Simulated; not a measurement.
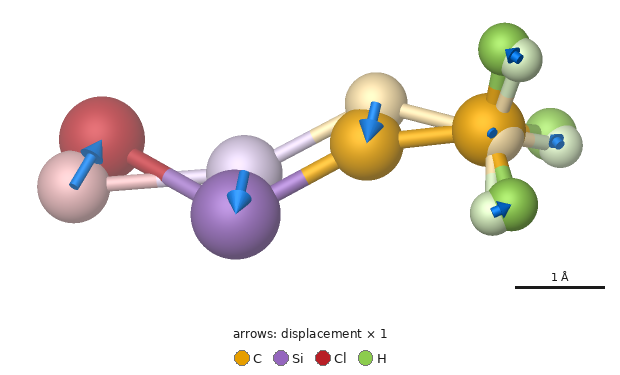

A relaxation of C2H3ClSi. The starting structure is drawn faded, the final one solid; blue arrows show the displacements, at their true length. The two geometries are superimposed by the best rigid fit.

A ball-and-stick model, seen at a tilt.

These are results of RKS PBE0-D4/def2-TZVP, not measurements. Settings: force threshold 0.005 eV/Å; at most 200 steps.

What did the optimiser do to the structure, and how much energy did it gain?

The atom that moves furthest after the best rigid fit is the Cl atom (0.67 Å). Largest moves by element: Cl 0.67 Å, Si 0.60 Å, C 0.49 Å, H 0.24 Å. Among the contacts that change: Cl–Si 1.992 → 2.058 Å, C–C 1.495 → 1.442 Å, C–Si 1.696 → 1.683 Å, C–H 1.088 → 1.100 Å. Among the angles between lasting bonds that change: C–Si–Cl 155.9° → 116.7°, C–C–Si 135.9° → 153.1°, C–C–H 114.5° → 107.6°. Over 14 accepted moves (15 points after the start) the energy falls by 51.0 kJ/mol. The largest force component goes from 2.4 to 0.0049 eV/Å. The line search rejected the trial step at point 4 of the run, counted from 0. The run took 43 s on 2 threads of Arm Neoverse V2, on a shared host.
